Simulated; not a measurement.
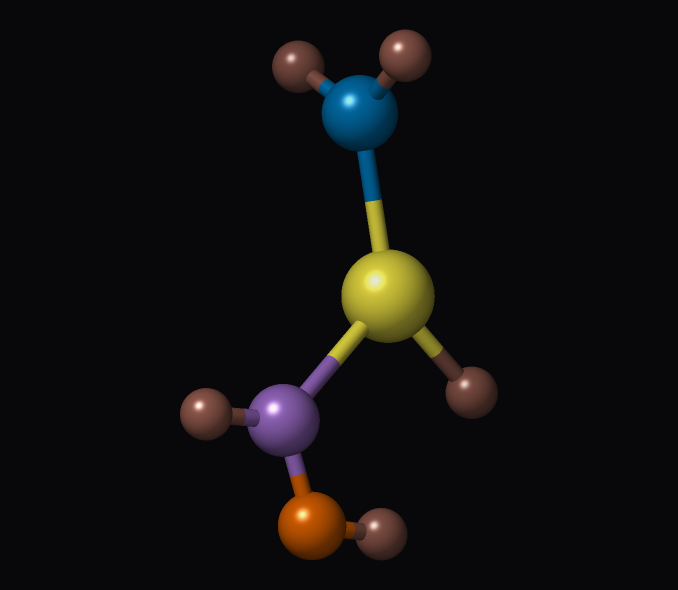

The picture shows a molecular structure as a ball-and-stick model. Colours: boron blue, aluminium yellow, carbon purple, oxygen orange, hydrogen brown.

State: charge +1, singlet. The geometry was computed by an optimisation with PBE0-D4/def2-TZVP. No frequency run is at hand to confirm it as a minimum.

Count the atoms of each element.

Answer. CH5AlBO(+), 9 atoms: 1 carbon, 5 hydrogen, 1 aluminium, 1 boron and 1 oxygen.

Which point group does it belong to?

Answer. Cs.

How many atoms are distinct by symmetry?

Answer. 8: 1 B, 1 Al, 1 C, 1 O, 2 H, 1 H, 1 H, 1 H.

Time and hardware: the PBE0-D4/def2-TZVP run behind this (9 atoms in its input) took 75 s (wall time) on 2 threads of Intel Xeon Platinum 8259CL. The host was shared, and the program was a development build.
